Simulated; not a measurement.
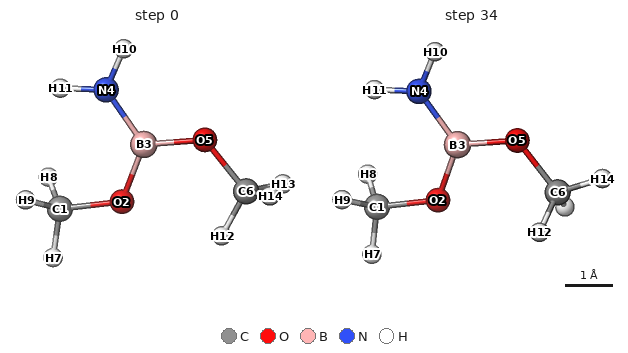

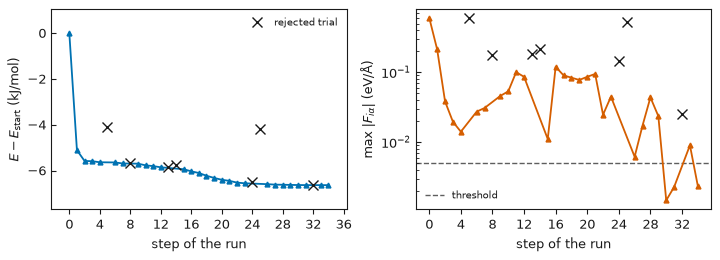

First and last geometry of a relaxation of C₂H₈BNO₂, with the history of the run. Style: ball-and-stick. Shown from a free direction.

The start comes from PBE-D4/def2-SVP.

The calculation used RKS PBE0-D4/def2-TZVP. Settings: force threshold 0.005 eV/Å; at most 150 steps.

Read the history and describe the run.

It converged. The largest move after the best rigid fit is that of H13, 0.87 Å. By element the largest moves are H 0.87 Å, C 0.14 Å, N 0.10 Å, O 0.09 Å, B 0.04 Å. Near-neighbour distances that change, for instance: C1–H8 1.116 → 1.096 Å, C1–H7 1.110 → 1.091 Å, N4–H10 1.018 → 1.003 Å, O2–B3 1.386 → 1.373 Å. Among other motions, groups turn about O5–C6 by about 50°. Over 27 accepted moves (34 points after the start) the energy falls by 6.64 kJ/mol. The largest force component goes from 0.6 to 0.0024 eV/Å. The line search rejected the trial steps at points 5, 8, 13, 14, 24, 25, 32 of the run, counted from 0. The forces were under the threshold at step 30 (counted from 0), but the run went on from there. The run took 2.6 min on 4 threads of Arm Neoverse V1, on a shared host.
